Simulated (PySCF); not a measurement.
**CClF3···CO (SMILES FC(F)(F)Cl.[C-]#[O+]): density, localisation and related maps**

Input file:

```
{"job": {"kind": "inter", "xc": "wB97M-D3(BJ)", "basis": "def2-SVPD", "pairs": false}, "charge": 0, "multiplicity": 1, "parts": [{"atoms": "0-4", "charge": 0, "multiplicity": 1}, {"atoms": "5-6", "charge": 0, "multiplicity": 1}]}
F     -0.652892    -0.935926    -0.694199
C     -0.110375    -0.054629     0.126817
F     -0.587925     1.144362    -0.154509
F     -0.441806    -0.364687     1.367721
Cl     1.644042    -0.067461    -0.049682
C      0.762219     0.976283    -3.818957
O     -0.233132     0.926587    -3.289075
```

Launched as:

```sh
OMP_NUM_THREADS=1 python cluster_run.py task.json out
```

Geometry: PBE0-D3(BJ)/def2-SVPD.

Computed with wB97M-D3(BJ)/def2-SVPD, SCF density, gas phase (PySCF).

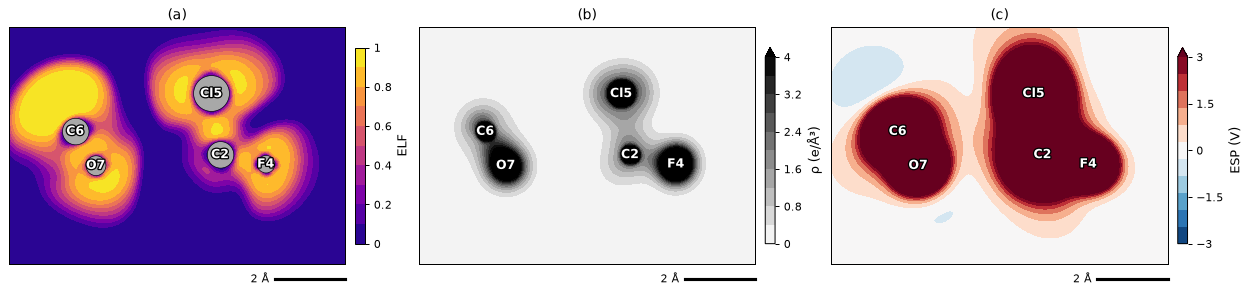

Figure 1. (a) ELF; (b) electron density; (c) molecular electrostatic potential on the plane of atoms F4, C2 and Cl5. Grey discs cover the atomic cores in the ELF map.

What do the fields say about this system?

Answer.
- Atoms in the plane: C, F, Cl and O.
- C–O (1.13 Å): the density is about 4.1 e/Å³ at the midpoint; the ELF peaks at about 0.90 between the atoms (a short, multiple covalent bond).
- C–F (1.32 Å): ρ is about 2.5 e/Å³ halfway; the ELF peaks at about 0.85 between the atoms, as expected for a shared but strongly polarised pair.
- C–Cl (1.76 Å): ρ is about 1.4 e/Å³ halfway; the ELF peaks at about 0.90 between the atoms, as expected for localised, covalent bonding.
- The ELF also peaks beside O7, F4, C6 and Cl5, away from the bonds: lone-pair regions.
- Outside the dense part of the complex the potential is most negative (−0.7 V) near C6.

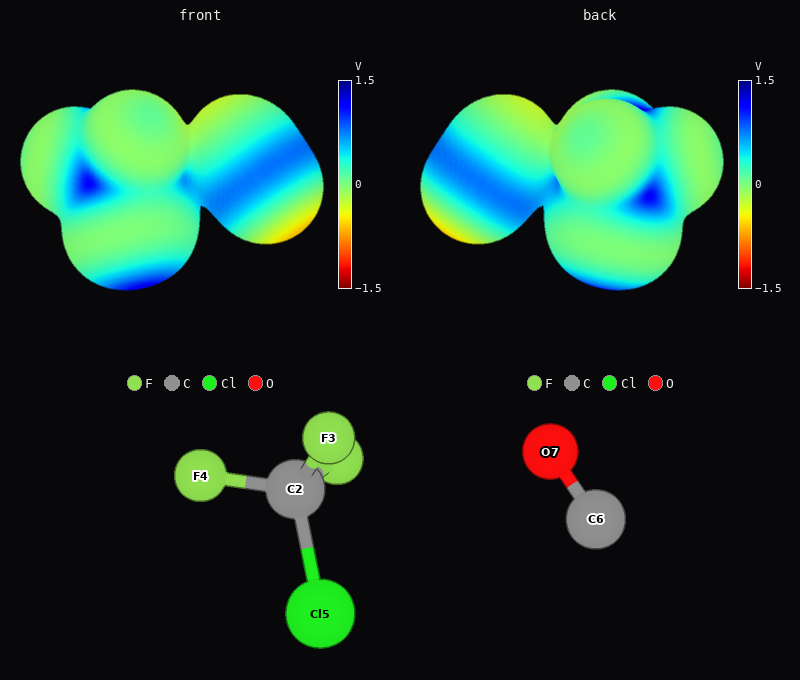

Figure 2. The molecular electrostatic potential painted on the density surface at 0.002 e/bohr³, seen from the front and from behind; the colour scale runs from red (negative) to blue (positive). The bare structure is drawn below in the same view.

Which sites attract a positive test charge, and which a negative one?

Answer. A positive charge is drawn to the negative regions and a negative charge to the positive ones. The most negative region (about −0.6 V) lies over C6, the most positive (about +1.2 V) over C2 and Cl5. Cl5 shows a σ-hole: about +1.2 V at the tip opposite its bond, against about +0.1 V on its flanks.

The PySCF run behind this (7 atoms in its input) needed 28 s on one thread of Arm Neoverse V2, with a peak memory of 0.76 GiB. The host was shared with other jobs, which can slow a run.
